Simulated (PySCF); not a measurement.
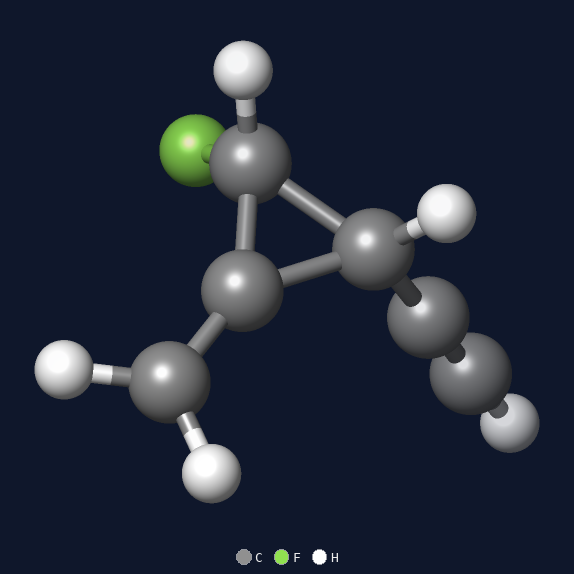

The computed structure is the end point of a GFN2-xTB optimisation. No frequency run is at hand to confirm it as a minimum. Level of theory: PBE0/def2-SVPD, gas phase (PySCF 2.14.0). Excitations: vertical, linear response.

Q: Estimate the lowest vertical singlet excitation.

A: 5.39 eV.

Q: What is the HOMO energy (Kohn–Sham orbital)?

A: −7.52 eV.

Q: Give the brightest of the 8 lowest singlets at this level.

A: 7.17 eV.

Q: What is the LUMO energy (Kohn–Sham orbital)?

A: −0.88 eV.

The TDDFT PBE0/def2-SVPD run behind this (12 atoms in its input) took 42 s on one thread of Arm Neoverse N1, with a peak memory of 0.67 GiB. The host was shared, so the time is rough.
